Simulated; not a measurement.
# 2H-WOS monolayer: gap against applied field, fitted and tested on a withheld row

System: 2H-WOS monolayer, 1 S, 1 W and 1 O in the cell. Cell as run: a = 2.954, b = 2.954, c = 20.767 Å, angles 90.0, 90.0, 120.0°, 3 atoms. From the study “2H-WOS monolayer in a perpendicular field”.

Method: plane-wave DFT, LDA, built-in PAW; response to a field along the normal, atoms held. Semilocal functionals give gaps that are too small, and excitons are not included. The field series itself is without spin-orbit coupling.

The smaller of the gaps on the path and on the k-mesh, counted as 0 under 0.03 eV.

Results; the value marked ? is withheld:

```csv
applied field (V/Å),gap (eV)
-0.05,1.6707
0,?
0.05,1.6668
0.1,1.6650
0.2,1.6612
0.3,1.6576
```

What gap should the row at applied field = 0 V/Å hold? Fit a suitable law to the other rows.

**Law.** A field shifts band edges to first order where they sit on different layers and to second order through mixing, so the gap is fitted as a parabola in the field. In symbols, E_g = c0 + c1 F + c2 F², with gap in eV.

**Fit.** Least squares on 5 rows gives c0 = 1.66876, c1 = -0.038554 and c2 = 0.0044843.

```csv
applied field (V/Å),computed,fit,computed − fit
-0.05,1.6707,1.67070,0.00000
0.05,1.6668,1.66684,-0.00004
0.1,1.6650,1.66495,0.00005
0.2,1.6612,1.66123,-0.00003
0.3,1.6576,1.65760,0.00000
```

The linear term is -0.0386 eV per V/Å and the quadratic one 0.00448 eV per (V/Å)².

**Prediction.** At applied field = 0 V/Å the law predicts 1.66876 eV. The computed value is 1.6687 eV, within one unit of its last digit of the prediction. The row lies between fitted rows, so this is an interpolation. The miss is of the size of the rounding of the printed values.

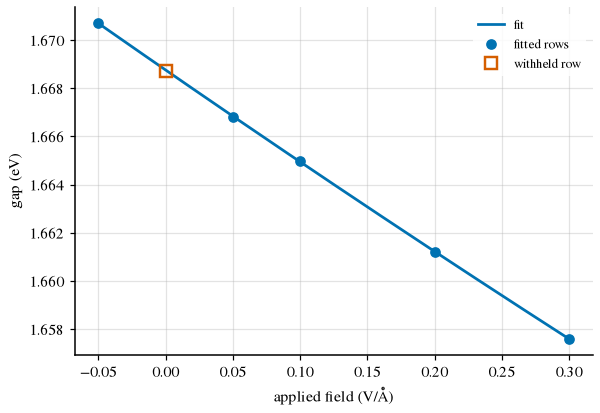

The rows, the fitted law and the withheld row.

Wall times in the study that this comes from, which may hold more runs than are used here (LDA, WSO, 3 atoms, k-mesh 18×18×1, cutoff 420 eV), all on 2 threads of AMD EPYC 7R43 (Zen 3), shared host:

| run | runs | wall time |
| --- | --- | --- |
| SCF, bands and DOS | 2 | 40 to 41 s each |
| SCF and bands | 4 | 18 to 19 s each |

[Logs are printed without paths, hosts, clocks, repeated set-up lines and the standing remarks that a program may print on its own settings, such as how far it seeks lower states.]

[Hosts, paths, dates, database ids (printed as entryN), source tags and the programs' standing remarks are cut or masked in the printed files.]

[Maps of the electrostatic potential energy from the program leave out the sawtooth potential of an applied field or a dipole correction, so their vacuum need not be flat; planar profiles and work functions include it.]
